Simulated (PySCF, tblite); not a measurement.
# C8H20N3P: changes of charge

What do calculations give for the changes of charge of C8H20N3P (`CCN(CC)P1N(C)CCN1C`)?

Computed with tblite 0.8.0 and PySCF 2.14.0 and routines of our own; the level stands in each step. Atoms count from 0.

## Step 1: The system as given

32 atoms, charge 0, multiplicity 1; geometry from: start built from the parent or by distance geometry.

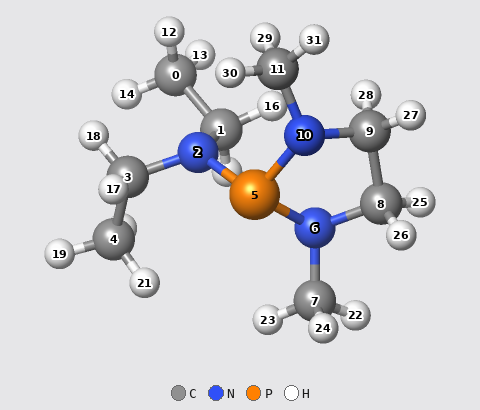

The starting geometry (carbon grey, nitrogen blue, phosphorus orange, hydrogen white).

## Step 2: Optimising the geometry with GFN2-xTB

Job settings and geometry (Å):

```
{"job": {"kind": "relax", "xc": "GFN2-xTB", "basis": "xTB"}, "charge": 0, "multiplicity": 1}
C      2.317900     0.996900     1.616800
C      1.129200     0.188900     1.045200
N      0.860200     0.431200    -0.343400
C      1.985000     0.276800    -1.272900
C      2.570000    -1.151300    -1.295500
P     -0.672600    -0.035500    -0.983100
N     -1.251300    -1.260600     0.035300
C     -1.268300    -2.608200    -0.489600
C     -2.576500    -0.853400     0.512200
C     -2.536600     0.682200     0.651700
N     -1.798700     1.148500    -0.541800
C     -1.395300     2.535700    -0.426400
H      2.150200     2.072400     1.436400
H      2.370100     0.872500     2.699200
H      3.255000     0.705800     1.204400
H      1.331000    -0.882600     1.266400
H      0.275000     0.448000     1.691200
H      1.711100     0.553700    -2.276800
H      2.782700     0.969800    -0.971100
H      3.410600    -1.172300    -2.014200
H      2.962000    -1.449000    -0.331600
H      1.828100    -1.877000    -1.634100
H     -1.636300    -3.306700     0.281900
H     -0.286700    -2.968700    -0.771500
H     -1.918900    -2.696100    -1.377400
H     -2.847200    -1.312500     1.484800
H     -3.367600    -1.112200    -0.209200
H     -3.540100     1.108300     0.678900
H     -2.013500     0.959100     1.572300
H     -0.694400     2.721300     0.419300
H     -0.894300     2.891700    -1.352300
H     -2.270500     3.186500    -0.275000
```

The run is started by

```sh
> OMP_NUM_THREADS=1 python redox_run.py task.json out
```

This one command runs all jobs of the session in turn.

What it wrote:

```text
step      E/eV     max force
  0   -1051.92218    3.211
  1   -1052.15676    1.180
  2   -1052.20401    0.431
  3   -1052.23180    0.465
  4   -1052.26314    0.639
  5   -1052.28881    0.593
  6   -1052.30523    0.279
  7   -1052.31474    0.231
  8   -1052.32173    0.197
  9   -1052.32799    0.234
 10   -1052.33380    0.177
 11   -1052.33922    0.160
 12   -1052.34434    0.178
 13   -1052.34913    0.154
 14   -1052.35355    0.141
 15   -1052.35767    0.138
 16   -1052.36171    0.134
 17   -1052.36577    0.163
 18   -1052.36972    0.156
 19   -1052.37344    0.107
 20   -1052.37703    0.099
 21   -1052.38041    0.118
 22   -1052.38338    0.135
 23   -1052.38610    0.116
 24   -1052.38858    0.093
 25   -1052.39086    0.098
 26   -1052.39330    0.116
 27   -1052.39629    0.142
 28   -1052.40006    0.147
 29   -1052.40432    0.123
 30   -1052.40840    0.129
 31   -1052.41197    0.109
 32   -1052.41495    0.113
 33   -1052.41733    0.083
 34   -1052.41930    0.083
 35   -1052.42104    0.093
 36   -1052.42263    0.072
 37   -1052.42416    0.076
 38   -1052.42575    0.088
 39   -1052.42755    0.106
 40   -1052.42966    0.111
 41   -1052.43181    0.135
 42   -1052.43411    0.102
 43   -1052.43642    0.097
 44   -1052.43848    0.089
 45   -1052.44009    0.082
 46   -1052.44269    0.099
 47   -1052.44514    0.122
 48   -1052.44785    0.137
 49   -1052.45063    0.133
 50   -1052.45380    0.125
 51   -1052.45711    0.139
 52   -1052.46027    0.131
 53   -1052.46006    0.273
 54   -1052.46437    0.091
 55   -1052.46573    0.071
 56   -1052.46848    0.098
 57   -1052.46975    0.113
 58   -1052.47289    0.092
 59   -1052.47590    0.095
 60   -1052.47929    0.106
 61   -1052.48251    0.123
 62   -1052.48614    0.133
 63   -1052.48961    0.110
 64   -1052.49227    0.134
 65   -1052.49436    0.095
 66   -1052.49610    0.099
 67   -1052.49782    0.099
 68   -1052.49937    0.115
 69   -1052.50097    0.107
 70   -1052.50241    0.082
 71   -1052.50375    0.065
 72   -1052.50493    0.064
 73   -1052.50605    0.073
 74   -1052.50724    0.069
 75   -1052.50865    0.067
 76   -1052.51032    0.085
 77   -1052.51195    0.091
 78   -1052.51326    0.093
 79   -1052.51418    0.072
 80   -1052.51500    0.058
 81   -1052.51580    0.062
 82   -1052.51664    0.066
 83   -1052.51721    0.050
 84   -1052.51774    0.045
 85   -1052.51826    0.051
 86   -1052.51877    0.056
 87   -1052.51923    0.041
 88   -1052.51960    0.044
 89   -1052.51996    0.045
 90   -1052.52032    0.048
 91   -1052.52067    0.046
 92   -1052.52099    0.046
 93   -1052.52133    0.036
 94   -1052.52166    0.034
 95   -1052.52196    0.032
 96   -1052.52220    0.032
 97   -1052.52242    0.030
 98   -1052.52268    0.028
 99   -1052.52302    0.034
100   -1052.52337    0.032
101   -1052.52369    0.041
102   -1052.52402    0.044
103   -1052.52440    0.039
104   -1052.52478    0.038
105   -1052.52513    0.060
106   -1052.52545    0.044
107   -1052.52587    0.047
108   -1052.52642    0.047
109   -1052.52689    0.039
110   -1052.52725    0.032
111   -1052.52750    0.029
112   -1052.52773    0.030
113   -1052.52793    0.028
114   -1052.52810    0.020
115   -1052.52827    0.022
116   -1052.52844    0.023
117   -1052.52864    0.025
118   -1052.52888    0.031
119   -1052.52917    0.034
120   -1052.52952    0.036
121   -1052.52996    0.043
122   -1052.53045    0.046
123   -1052.53093    0.044
124   -1052.53131    0.027
125   -1052.53157    0.033
126   -1052.53176    0.028
127   -1052.53195    0.023
128   -1052.53213    0.023
129   -1052.53229    0.021
130   -1052.53245    0.022
131   -1052.53260    0.024
132   -1052.53279    0.024
133   -1052.53303    0.025
134   -1052.53332    0.025
135   -1052.53361    0.029
136   -1052.53386    0.027
137   -1052.53407    0.023
138   -1052.53422    0.017
139   -1052.53430    0.017
140   -1052.53437    0.015
141   -1052.53443    0.016
142   -1052.53451    0.016
143   -1052.53459    0.015
144   -1052.53466    0.015
145   -1052.53471    0.016
146   -1052.53476    0.014
147   -1052.53481    0.013
148   -1052.53486    0.014
149   -1052.53490    0.015
150   -1052.53496    0.017
151   -1052.53501    0.016
152   -1052.53506    0.013
153   -1052.53510    0.012
154   -1052.53512    0.011
155   -1052.53515    0.011
156   -1052.53517    0.011
157   -1052.53519    0.011
158   -1052.53521    0.008
```

Relaxation path: (not every step is listed)

| step | energy from step 0 (eV) | largest force (eV/Å) |
| --- | --- | --- |
| 0 | 0.0000 | 3.2109 |
| 1 | -0.2346 | 1.1800 |
| 2 | -0.2818 | 0.4307 |
| 3 | -0.3096 | 0.4649 |
| 4 | -0.3410 | 0.6389 |
| 5 | -0.3666 | 0.5931 |
| 6 | -0.3830 | 0.2791 |
| 7 | -0.3926 | 0.2311 |
| 8 | -0.3995 | 0.1973 |
| 22 | -0.4612 | 0.1351 |
| 36 | -0.5005 | 0.0720 |
| 50 | -0.5316 | 0.1254 |
| 64 | -0.5701 | 0.1340 |
| 78 | -0.5911 | 0.0925 |
| 92 | -0.5988 | 0.0461 |
| 106 | -0.6033 | 0.0441 |
| 120 | -0.6073 | 0.0364 |
| 134 | -0.6111 | 0.0250 |
| 148 | -0.6127 | 0.0140 |
| 153 | -0.6129 | 0.0121 |
| 154 | -0.6129 | 0.0108 |
| 155 | -0.6130 | 0.0108 |
| 156 | -0.6130 | 0.0108 |
| 157 | -0.6130 | 0.0112 |
| 158 | -0.6130 | 0.0084 |

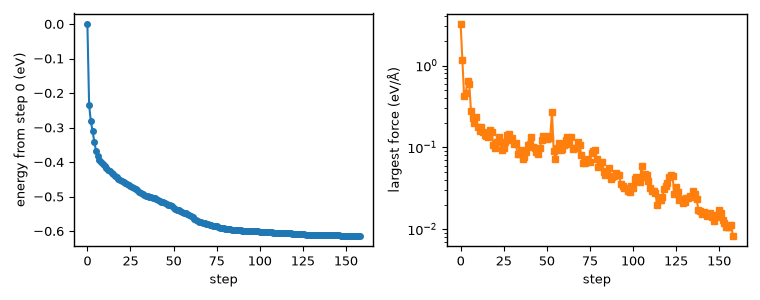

Energy and force, step by step.

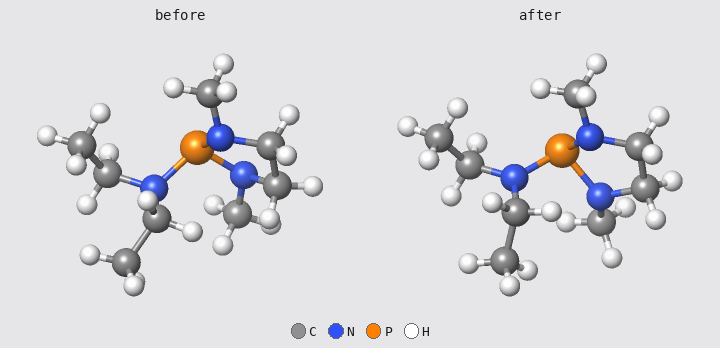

Before and after, at one scale.

Close pairs (by a distance rule), those that changed most:

| bond | before (Å) | after (Å) | change (Å) |
| --- | --- | --- | --- |
| N2–P5 | 1.725 | 1.682 | -0.044 |
| P5–N6 | 1.695 | 1.730 | +0.035 |
| C9–N10 | 1.479 | 1.447 | -0.032 |
| P5–N10 | 1.693 | 1.724 | +0.032 |
| C0–H14 | 1.064 | 1.088 | +0.023 |
| N2–C3 | 1.467 | 1.445 | -0.023 |
| C11–H30 | 1.111 | 1.090 | -0.021 |
| N6–C8 | 1.466 | 1.446 | -0.020 |

The next job starts from the end point, and lists it.

## Step 3: Infrared spectrum with GFN2-xTB

Job settings and geometry (Å):

```
{"job": {"kind": "ir", "xc": "GFN2-xTB", "basis": "xTB"}, "charge": 0, "multiplicity": 1}
C      1.949971     1.198833     1.569262
C      1.292451    -0.067039     1.022492
N      0.966170     0.029578    -0.382254
C      2.041507     0.022796    -1.346745
C      2.764184    -1.320723    -1.449911
P     -0.617306     0.089626    -0.945382
N     -1.357127    -1.151366     0.006444
C     -1.307937    -2.502649    -0.495004
C     -2.645239    -0.742485     0.520669
C     -2.559680     0.772332     0.747813
N     -1.316986     1.217247     0.155596
C     -1.253663     2.619735    -0.170136
H      1.320252     2.059966     1.363299
H      2.084518     1.111298     2.644660
H      2.924869     1.363609     1.115719
H      1.945461    -0.928699     1.202884
H      0.348937    -0.238258     1.545004
H      1.592350     0.259501    -2.317486
H      2.771350     0.806837    -1.111584
H      3.484632    -1.291120    -2.263506
H      3.295566    -1.550356    -0.529713
H      2.047376    -2.115363    -1.645307
H     -1.412627    -3.204618     0.336886
H     -0.336865    -2.659360    -0.963665
H     -2.095344    -2.719482    -1.228755
H     -2.845820    -1.278297     1.456201
H     -3.461657    -0.983501    -0.178367
H     -3.428277     1.279581     0.302898
H     -2.549362     1.012355     1.818973
H     -1.237300     3.211790     0.750018
H     -0.331999     2.803100    -0.722705
H     -2.102841     2.958341    -0.778263
```

What it wrote:

```text
mode    cm-1     km/mol
  1      44.0      0.14
  2      48.7      0.03
  3      51.6      0.18
  4      65.2      0.30
  5      82.9      0.70
  6     118.1      1.27
  7     137.5      1.78
  8     143.4      1.05
  9     197.8      0.28
 10     200.8      1.01
 11     210.0      0.89
 12     227.4      1.90
 13     245.3      2.79
 14     261.6      0.41
 15     290.1      5.90
 16     301.7      0.65
 17     328.6      0.43
 18     362.5      0.72
 19     424.7     14.64
 20     445.2      4.22
 21     464.7      6.89
 22     598.7     10.66
 23     645.8     53.86
 24     682.4     70.81
 25     690.5     69.96
 26     804.2      6.20
 27     822.3     34.22
 28     876.9      2.23
 29     947.6    133.17
 30     970.1     21.65
 31     972.0     15.22
 32    1010.8     42.67
 33    1051.6     67.91
 34    1071.9     10.12
 35    1072.5      5.92
 36    1080.3     14.89
 37    1083.5      1.97
 38    1099.6      5.12
 39    1110.8      3.88
 40    1121.7      1.97
 41    1162.8     43.31
 42    1174.0     60.30
 43    1194.1     30.61
 44    1200.9     35.72
 45    1209.9      8.87
 46    1219.0     48.73
 47    1223.0      7.72
 48    1231.1     13.59
 49    1264.8     15.88
 50    1304.6      3.50
 51    1323.9     15.81
 52    1326.5      7.73
 53    1339.7      3.94
 54    1344.9     19.96
 55    1397.6      2.88
 56    1400.1     10.20
 57    1411.6      0.35
 58    1412.5      0.53
 59    1457.4      1.01
 60    1466.0      0.15
 61    1475.1      2.75
 62    1477.6      3.35
 63    1494.6      2.79
 64    1496.0      1.00
 65    1497.7      3.68
 66    1500.1      3.58
 67    1501.0      1.64
 68    1502.9      0.87
 69    1506.0      2.41
 70    1515.9      2.47
 71    2826.7     24.92
 72    2852.8    122.05
 73    2881.3     55.24
 74    2883.7     87.20
 75    2898.3     52.75
 76    2903.5     58.61
 77    2909.8     59.36
 78    2913.8     91.93
 79    2932.3     40.54
 80    2946.2     74.42
 81    2956.4     63.26
 82    2977.6      7.45
 83    3000.9     17.69
 84    3007.0     21.26
 85    3030.1     31.11
 86    3031.3     47.97
 87    3036.5     36.00
 88    3037.2     48.77
 89    3041.3     26.73
 90    3052.1     25.42
ZPE 732.804  H(298)-E 776.989  G(298)-E 624.905 kJ/mol  S 510.10 J/(mol K)
```

Which atoms move in the most intense modes:

| cm⁻¹ | km/mol | atoms |
| --- | --- | --- |
| 682 | 70.8 | P5 29 %, C1 22 %, C3 15 % |
| 690 | 70.0 | P5 47 %, N6 11 % |
| 948 | 133.2 | N2 24 % |
| 1052 | 67.9 | C1 20 %, C3 18 %, H16 10 %, C0 10 % |
| 2853 | 122.0 | H27 62 %, H26 16 %, H28 14 % |
| 2884 | 87.2 | H24 86 % |
| 2914 | 91.9 | H25 80 % |
| 2946 | 74.4 | H29 88 % |

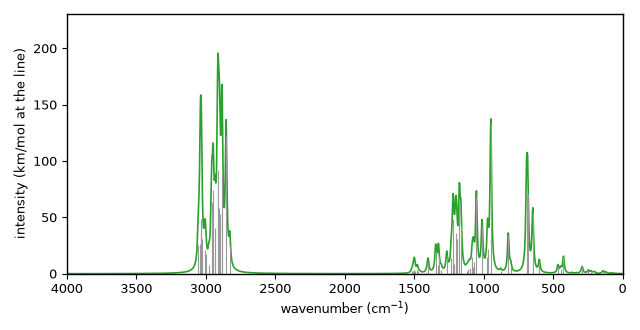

The infrared spectrum from these modes, unscaled. Lines are broadened to a width of 14 cm⁻¹ (Lorentzian).

## Step 4: Relaxing the molecule at PBE0-D3(BJ)/def2-SVP

The job, as its differences from that of step 3:

```diff
@@ -1,2 +1,2 @@
-{"job": {"kind": "ir", "xc": "GFN2-xTB", "basis": "xTB"}, "charge": 0, "multiplicity": 1}
+{"job": {"xc": "PBE0", "basis": "def2-SVP", "d3": "d3bj", "grid": 1, "kind": "geom"}, "charge": 0, "multiplicity": 1}
 C      1.949971     1.198833     1.569262
```

What it wrote:

```text
step   0  E = -821.37693912  max force = 0.013090
step   1  E = -821.38175433  max force = 0.003244
step   2  E = -821.38298902  max force = 0.002360
step   3  E = -821.38244228  max force = 0.009415
step   4  E = -821.38428291  max force = 0.005468
step   5  E = -821.38497820  max force = 0.002940
step   6  E = -821.38599016  max force = 0.005036
step   7  E = -821.38654374  max force = 0.003360
step   8  E = -821.38684157  max force = 0.001573
step   9  E = -821.38686976  max force = 0.001030
step  10  E = -821.38686641  max force = 0.000530
step  11  E = -821.38686629  max force = 0.000234
step  12  E = -821.38686035  max force = 0.000171
step  13  E = -821.38686358  max force = 0.000201
optimisation converged
```

Run time: 24 min. Hardware: 1 thread of Arm Neoverse N1, shared host; peak memory 1.7 GiB.

Along the way: (the energy doesn't fall at every step)

| step | energy from step 0 (eV) | largest force component (eV/Å) |
| --- | --- | --- |
| 0 | 0.0000 | 0.6731 |
| 1 | -0.1310 | 0.1668 |
| 2 | -0.1646 | 0.1214 |
| 3 | -0.1497 | 0.4841 |
| 4 | -0.1998 | 0.2812 |
| 5 | -0.2188 | 0.1512 |
| 6 | -0.2463 | 0.2590 |
| 7 | -0.2614 | 0.1728 |
| 8 | -0.2695 | 0.0809 |
| 9 | -0.2702 | 0.0530 |
| 10 | -0.2701 | 0.0273 |
| 11 | -0.2701 | 0.0120 |
| 12 | -0.2700 | 0.0088 |
| 13 | -0.2701 | 0.0103 |

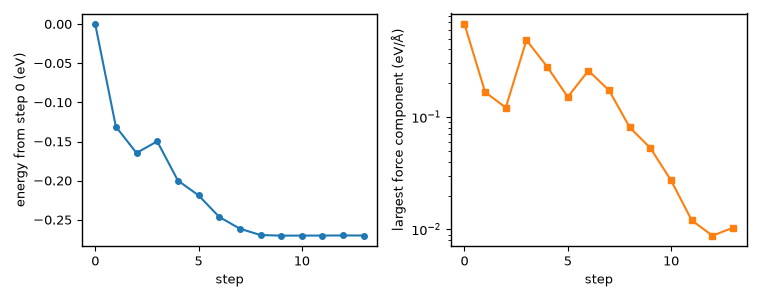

Energy and largest force along the relaxation.

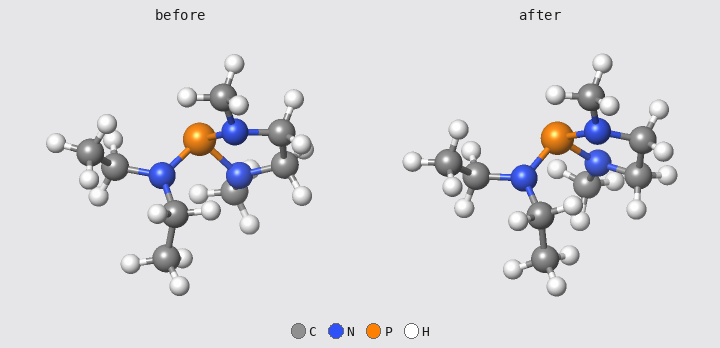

The geometry before (left) and after (right).

Close pairs (by a distance rule), those that changed most:

| bond | before (Å) | after (Å) | change (Å) |
| --- | --- | --- | --- |
| N2–P5 | 1.682 | 1.715 | +0.033 |
| C11–H29 | 1.094 | 1.110 | +0.016 |
| C8–C9 | 1.534 | 1.520 | -0.014 |
| C9–H28 | 1.098 | 1.112 | +0.014 |
| C4–H19 | 1.087 | 1.101 | +0.014 |
| C0–H13 | 1.087 | 1.101 | +0.014 |
| C4–H20 | 1.087 | 1.101 | +0.014 |
| C0–H12 | 1.087 | 1.100 | +0.014 |

The next job starts from the end point, and lists it.

| at the end point | value |
| --- | --- |
| point group (found at 0.08 Å tolerance) | C1 |
| rotational constants (GHz, main isotopes) | 1.020, 0.679, 0.555 |
| dipole moment (D) | 1.14 |

## Step 5: Single point (C₈H₂₀N₃P): wB97X-D3(BJ)/ma-def2-SVP

Geometry: PBE0-D3(BJ)/def2-SVP.

Job settings and geometry (Å):

```
{"job": {"kind": "sp", "xc": "wB97X", "basis": "ma-def2-SVP", "d3": "d3bj", "grid": 2}, "charge": 0, "multiplicity": 1}
C      1.488505     1.120971     1.767222
C      1.204617    -0.208741     1.081853
N      0.987922    -0.112647    -0.346036
C      2.153807     0.016768    -1.196611
C      2.962229    -1.264851    -1.339303
P     -0.553646    -0.030573    -1.091925
N     -1.440163    -1.158263    -0.111872
C     -1.512829    -2.534383    -0.514560
C     -2.597398    -0.592455     0.536387
C     -2.241744     0.864728     0.780371
N     -1.493942     1.237588    -0.394204
C     -1.178099     2.615025    -0.623558
H      0.635167     1.807858     1.662913
H      1.678395     0.974872     2.842201
H      2.372418     1.618963     1.338694
H      2.037177    -0.908396     1.277960
H      0.308374    -0.681100     1.514964
H      1.801406     0.334809    -2.192396
H      2.806639     0.833399    -0.833236
H      3.833548    -1.107954    -1.994239
H      3.339746    -1.623627    -0.369187
H      2.341342    -2.062875    -1.775170
H     -1.691125    -3.183859     0.360015
H     -0.554786    -2.844087    -0.959159
H     -2.315429    -2.738943    -1.254064
H     -2.818746    -1.125192     1.479163
H     -3.505298    -0.658932    -0.102050
H     -3.146081     1.489753     0.881030
H     -1.659648     0.979624     1.720820
H     -0.499700     3.051430     0.138760
H     -0.684532     2.722217    -1.602472
H     -2.094941     3.230863    -0.643136
```

What it wrote:

```text
coarse grid: 25904 points
cycle   1  E = -822.2149783854  dE =  1.970e+00  |g| = 3.808e-01  |ddm| = 6.965e+00
cycle   2  E = -822.2507255785  dE = -3.575e-02  |g| = 2.178e-01  |ddm| = 1.141e+00
cycle   3  E = -822.2599426230  dE = -9.217e-03  |g| = 7.595e-02  |ddm| = 4.246e-01
cycle   4  E = -822.2612589852  dE = -1.316e-03  |g| = 1.705e-02  |ddm| = 2.024e-01
cycle   5  E = -822.2613377184  dE = -7.873e-05  |g| = 4.219e-03  |ddm| = 4.916e-02
cycle   6  E = -822.2613438082  dE = -6.090e-06  |g| = 9.795e-04  |ddm| = 1.971e-02
final grid: 242008 points
cycle   7  E = -822.3438346596  dE = -4.110e-05  |g| = 3.183e-03  |ddm| = 1.028e-01
cycle   8  E = -822.3438366053  dE = -1.946e-06  |g| = 2.045e-03  |ddm| = 1.826e-02
cycle   9  E = -822.3438376278  dE = -1.023e-06  |g| = 2.910e-04  |ddm| = 3.799e-03
cycle  10  E = -822.3438376593  dE = -3.157e-08  |g| = 1.725e-04  |ddm| = 2.231e-03
cycle  11  E = -822.3438376670  dE = -7.655e-09  |g| = 3.520e-05  |ddm| = 4.374e-04
converged SCF energy = -822.3438376670
```

Run time: 2.4 min. Hardware: 1 thread of Arm Neoverse N1, shared host; peak memory 1.8 GiB.

Orbitals, density, ELF and potential are computed afterwards from the orbital file.

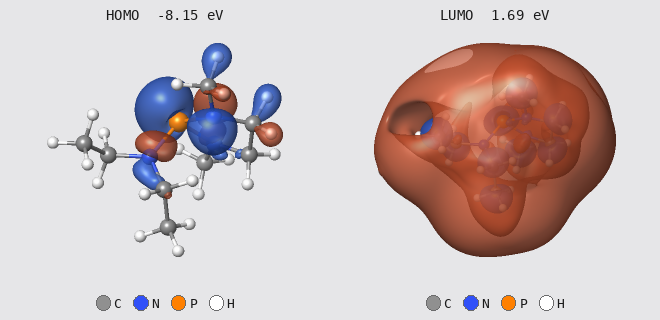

wB97X/ma-def2-SVP orbitals near the gap, drawn at the value that encloses 70 % of each; the two colours are the two signs. The LUMO is diffuse and is cut off by the edge of the grid.

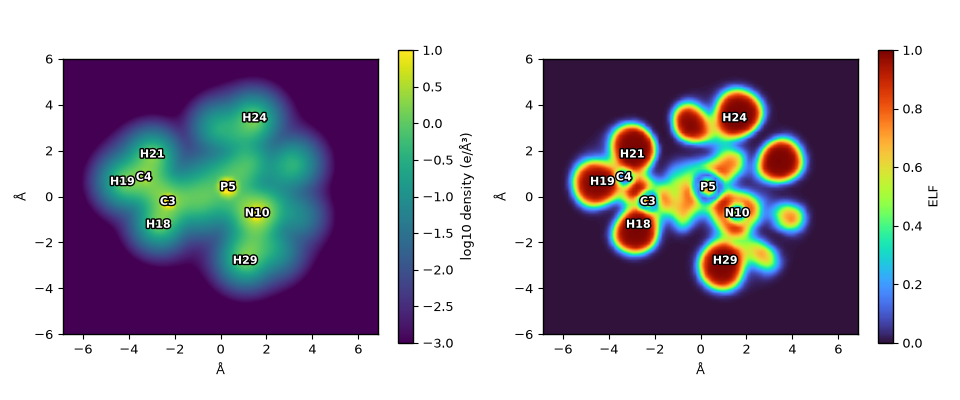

Density (left) and ELF (right) in a plane through or near 9 of the atoms.

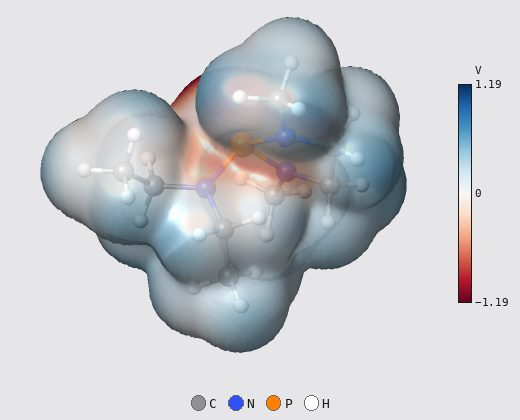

Electrostatic potential on the surface of density 0.002 e/bohr³; red is low, blue high. It runs from -1.19 V near P5 to 0.58 V near H27.

## Step 6: Single point (C8H20N3P+ (doublet)): wB97X-D3(BJ)/ma-def2-SVP

Geometry: PBE0-D3(BJ)/def2-SVP, that of another charge or spin state.

The job, as its differences from that of step 5:

```diff
@@ -1,2 +1,2 @@
-{"job": {"kind": "sp", "xc": "wB97X", "basis": "ma-def2-SVP", "d3": "d3bj", "grid": 2}, "charge": 0, "multiplicity": 1}
+{"job": {"kind": "sp", "xc": "wB97X", "basis": "ma-def2-SVP", "d3": "d3bj", "grid": 2}, "charge": 1, "multiplicity": 2}
 C      1.488505     1.120971     1.767222
```

What it wrote:

```text
final grid: 242008 points
cycle   1  E = -822.0610851283  dE = -4.072e-10  |g| = 1.195e-05  |ddm| = 7.333e-05
converged SCF energy = -822.0610851283
```

Wall time 16 min (1 thread of Arm Neoverse N1, shared host); peak memory 1.9 GiB.

(Part 1 of 3 ends here.)
